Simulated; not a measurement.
A series of calculations on CH₅Ga and related structures

**1. Relaxation**

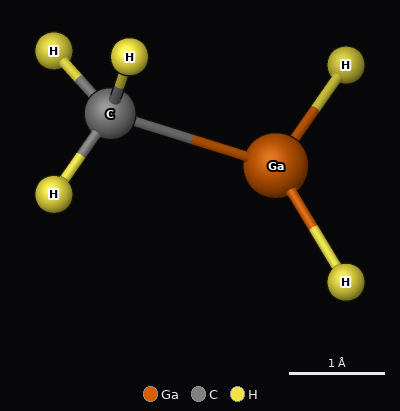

This is the input geometry for a relaxation of CH5Ga. A ball-and-stick model, seen at a tilt.



Method: RKS PBE0-D4/def2-TZVP.

Input
```yaml
crystal:
  periodic: [false, false, false]
  atoms:
    - {symbol: Ga, position_ang: [-1.279332, 0.010040, -0.667998]}
    - {symbol: C, position_ang: [0.688117, 0.296384, -0.899273]}
    - {symbol: H, position_ang: [-1.863085, -1.372213, -1.125797]}
    - {symbol: H, position_ang: [-2.175067, 1.285356, -0.488565]}
    - {symbol: H, position_ang: [0.881684, 0.568964, -1.941232]}
    - {symbol: H, position_ang: [1.278970, -0.614254, -0.735858]}
    - {symbol: H, position_ang: [1.072913, 1.142117, -0.314688]}
basis:
  gaussian: {orbitals: def2-TZVP}
hamiltonian: {xc: pbe0, dispersion: d4}
relax: {f_tol: 0.005, max_steps: 200}
```

Command:
```bash
dft run in.yaml --threads 8 --pin off --events-out ev --progress --plain --max-ram 19148MiB
```

### Predict the outcome.

The largest move after the best rigid fit is that of Ga1, 0.13 Å. By element the largest moves are Ga 0.13 Å, H 0.07 Å, C 0.04 Å. Near-neighbour distances that change, for instance: Ga1–C2 2.002 → 1.966 Å, C2–H6 1.098 → 1.091 Å, Ga1–H3 1.569 → 1.574 Å. Among the angles between lasting bonds that change: H3–Ga1–H4 122.5° → 118.9°, C2–Ga1–H3 117.3° → 120.6°, H5–C2–H6 104.7° → 107.3°. Over 4 geometry steps the energy falls by 2.10 kcal/mol. The largest force component goes from 0.86 to 0.0029 eV/Å.

Final geometry:

```xyz
7

Ga   -1.2469    0.0429   -0.7894
C     0.6964    0.3056   -0.9335
H    -1.8860   -1.3701   -1.0591
H    -2.1933    1.2487   -0.4312
H     0.9369    0.5814   -1.9661
H     1.2495   -0.6063   -0.7033
H     1.0476    1.1142   -0.2907
```

After the run, drawn alike:

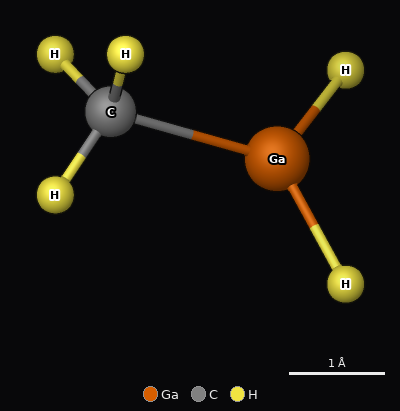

**2. Relaxation**

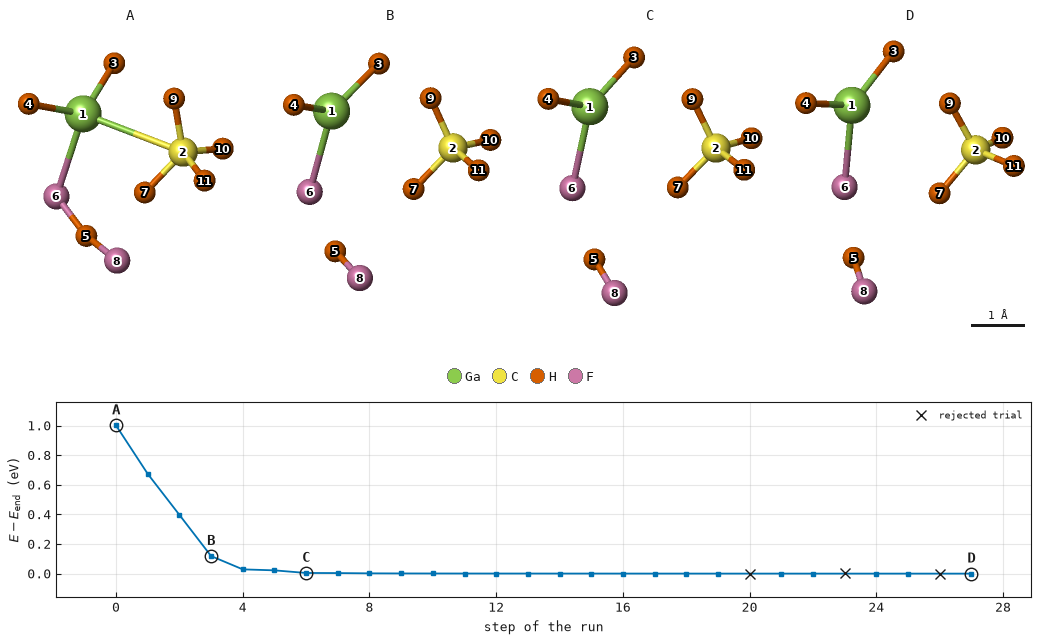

Frames of a relaxation of CH7F2Ga (started from a transition state, displaced along its imaginary mode), marked on the history of the run. The picture is a ball-and-stick view, seen at a tilt.

All numbers below come from an electronic-structure code, RKS PBE0-D4/def2-TZVP. Set-up: force threshold 0.005 eV/Å; at most 200 steps.

**What happens along the run?**

The largest move after the best rigid fit is that of F8, 0.87 Å. Largest moves by element: F 0.87 Å, H 0.63 Å, Ga 0.35 Å, C 0.28 Å. Among the contacts that change: Ga1–H7 2.053 → 2.667 Å, Ga1–C2 2.271 → 2.853 Å, Ga1–H5 2.360 → 2.925 Å, H5–F6 1.148 → 1.606 Å. Bonds break, among them: H5–F6 (1.15 → 1.61 Å). Among the angles between lasting bonds that change: H7–C2–H9 128.8° → 112.3°, H7–C2–H11 93.9° → 107.1°, H4–Ga1–F6 105.9° → 112.1°. The energy falls by 1.001 eV in 24 accepted moves (27 points after the start). The largest force component goes from 2.9 to 0.0047 eV/Å. The line search rejected the trial steps at points 20, 23, 26 of the run, counted from 0. The forces were under the threshold at step 21 (counted from 0), but the run went on from there. The run took 39 s on 8 threads of Arm Neoverse V2 (shared host). From step 0 to 3: F8 moves most (0.49 Å), energy −0.882 eV. From step 3 to 6: F8 moves most (0.31 Å), energy −0.114 eV. From step 6 to 27: F6 moves most (0.26 Å), energy −0.004 eV.

```tsv
step	E − E(0), eV	largest force component, eV/Å	note
0	0.0000	2.9049	
1	-0.3269	1.4694	
2	-0.6038	1.3903	
3	-0.8820	0.9481	
4	-0.9719	0.4612	
5	-0.9786	0.6097	
6	-0.9963	0.1314	
7	-0.9970	0.2069	
8	-0.9988	0.0734	
9	-0.9995	0.0193	
10	-0.9997	0.0078	
11	-1.0000	0.0413	
12	-1.0001	0.0352	
13	-1.0001	0.0438	
14	-1.0002	0.0272	
15	-1.0003	0.0205	
16	-1.0003	0.0054	
17	-1.0004	0.0214	
18	-1.0004	0.0423	
19	-1.0005	0.0188	
20	-1.0005	0.0179	rejected
21	-1.0005	0.0036	
22	-1.0006	0.0061	
23	-0.9972	0.2764	rejected
24	-1.0006	0.0044	
25	-1.0006	0.0042	
26	-1.0001	0.1256	rejected
27	-1.0007	0.0047
```

**3. Reaction**

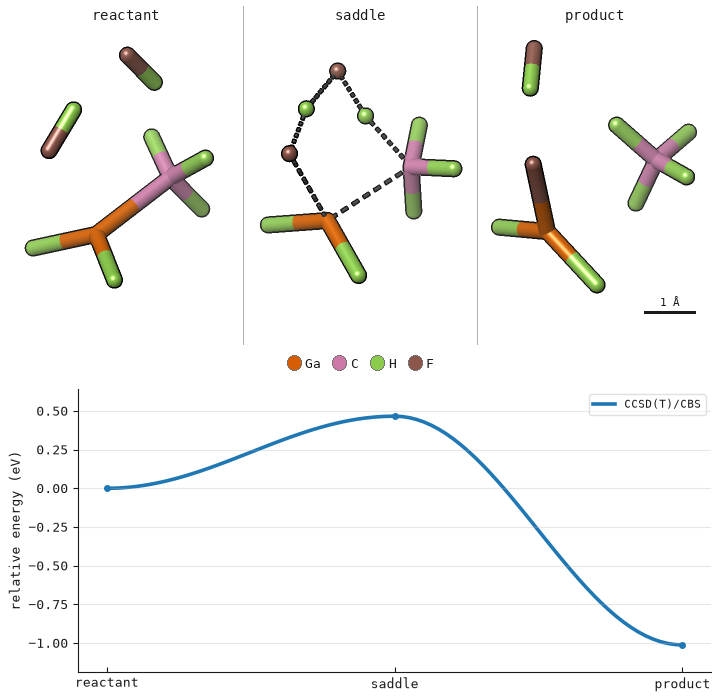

A reaction step of CH7F2Ga, with its energy diagram. A stick model, seen at a tilt. Dashed sticks mark bonds that form or break.

Stationary points at PBE0-D4/def2-TZVP, single-point energies with CCSD(T)/CBS (def2-TZVPP where no basis is named). The energies are electronic, without zero-point or thermal terms, and both ends are the relaxed geometries reached downhill from the saddle, with any fragments still in contact. CCSD(T)/CBS stands for a frozen-core estimate: MP2 correlation extrapolated from def2-TZVPP and def2-QZVPP, CCSD(T) minus MP2 from the smaller set.

Describe the step and its energetics.

Counted by bonded pieces, the reactant holds CH₅Ga + HF + HF and the product holds CH₄ + GaH₂F + HF. From the reactant over the saddle to the product, bonds form: F–Ga (2.25 → 2.03 → 1.80 Å), C–H (2.07 → 1.43 → 1.09 Å), F–H (1.59 → 1.25 → 0.94 Å). Bonds break: C–Ga (2.00 → 2.13 → 2.85 Å), F–H (0.95 → 1.05 → 1.61 Å), F–H (0.94 → 1.14 → 2.44 Å). The saddle has one imaginary mode, 905i cm⁻¹. The end the product keeps a soft imaginary mode of 26i cm⁻¹, so it isn't quite a minimum. With CCSD(T)/CBS the barrier is 0.47 eV from the reactant and 1.48 eV from the product, and the product lies 1.01 eV below the reactant.
